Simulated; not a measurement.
# Layer-resolved density of states of puckered SnSe bilayer

The density of states of puckered SnSe bilayer, projected onto the atoms of each layer (PBE-D3(BJ), 16 × 18 k-points in the plane). Symbols along the top name the layers, the dashed line is the valence edge. The brightest or darkest 1 % of values share one colour.

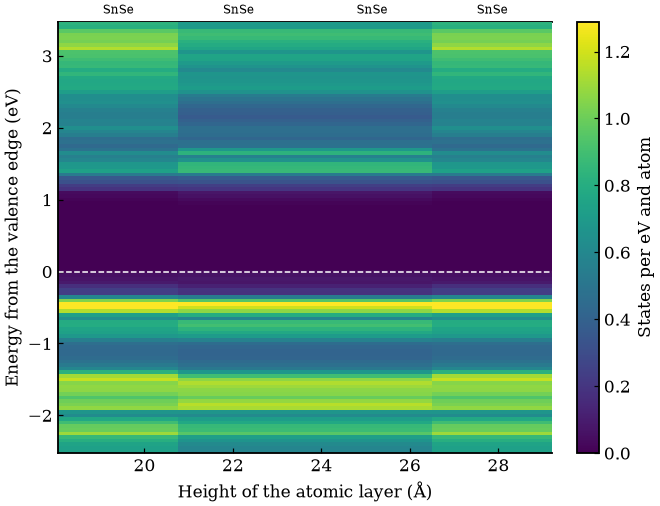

On this mesh of k-points the gap is 0.90 eV, and no layer has states in it. Spin–orbit coupling is left out. Whether such a sheet can be made isn't tested here.

Unless a measurement is named, the values are calculated.

Measured cost: 10 min on 4 threads of Arm Neoverse N1, shared host (SCF, bands and DOS, PBE-D3(BJ), SnSe, 8 atoms, k-mesh 16×18×1, cutoff 420 eV).
